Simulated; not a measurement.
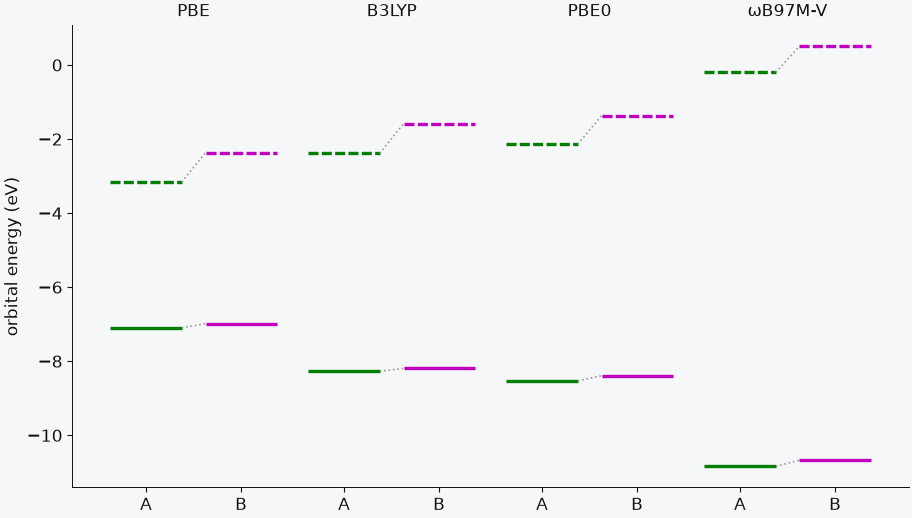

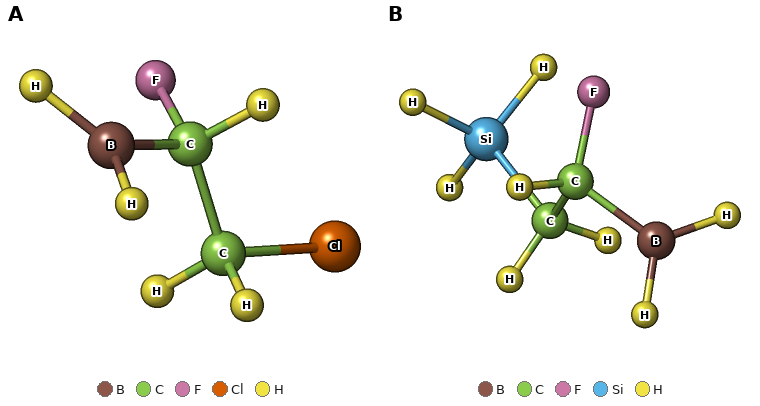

One change: A, C₂H₅BClF (SMILES B[C@H](F)CCl), becomes B, C₂H₈BFSi (SMILES B[C@@H](F)C[SiH3]). Cl on C is replaced by SiH₃. HOMO (solid) and LUMO (dashed) computed in def2-TZVPP at PBE0-D4/def2-TZVP geometries, both minima by their frequencies, gas phase. Empty levels above zero depend strongly on the basis.

Q: What does the change do to HOMO and LUMO?

A: PBE: the HOMO rises by 0.11 eV, the LUMO rises by 0.79 eV, and the separation goes from 3.94 to 4.62 eV. B3LYP: the HOMO rises by 0.08 eV, the LUMO rises by 0.80 eV, and the separation goes from 5.89 to 6.60 eV. PBE0: the HOMO rises by 0.14 eV, the LUMO rises by 0.77 eV, and the separation goes from 6.39 to 7.02 eV. ωB97M-V: the HOMO rises by 0.17 eV, the LUMO rises by 0.70 eV, and the separation goes from 10.64 to 11.17 eV.

Q: Do the functionals agree on the effect?

A: They agree on the direction for both levels; the HOMO shift lies between 0.08 and 0.17 eV and the LUMO shift between 0.70 and 0.80 eV, while the separations themselves differ by up to 6.7 eV between functionals.

Note: one conformer of each flexible molecule.
